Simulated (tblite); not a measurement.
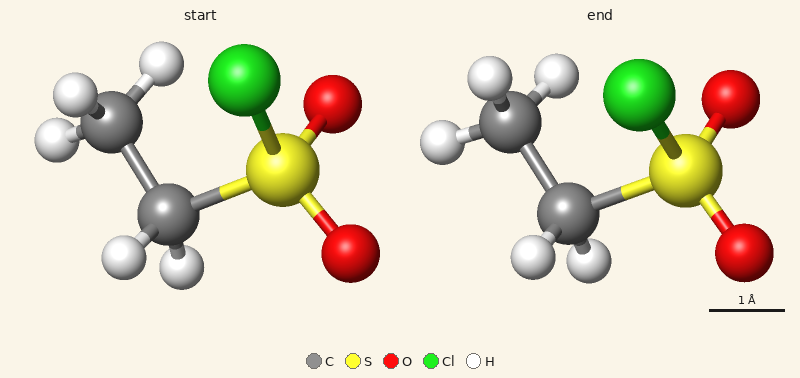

The structure of C2H5ClO2S before (left) and after (right) a relaxation, at one scale.

The picture is a ball-and-stick view, seen at a tilt.

All numbers below come from tblite, GFN2-xTB geometry optimisation, gas phase. 

Summarise the run.

After 67 geometry steps the energy has fallen by 0.680 eV. The largest move after the best rigid fit is that of an H atom, 0.31 Å. Largest moves by element: H 0.31 Å, Cl 0.21 Å, O 0.15 Å, S 0.07 Å, C 0.03 Å. Near-neighbour distances that change, for instance: O–S 1.528 → 1.426 Å, O–S 1.480 → 1.427 Å, C–H 1.129 → 1.085 Å, Cl–S 2.065 → 2.039 Å. Bond angles that change, for instance: O–S–O 109.1° → 118.8°, O–S–Cl 114.3° → 106.6°, S–C–H 112.0° → 104.6°.
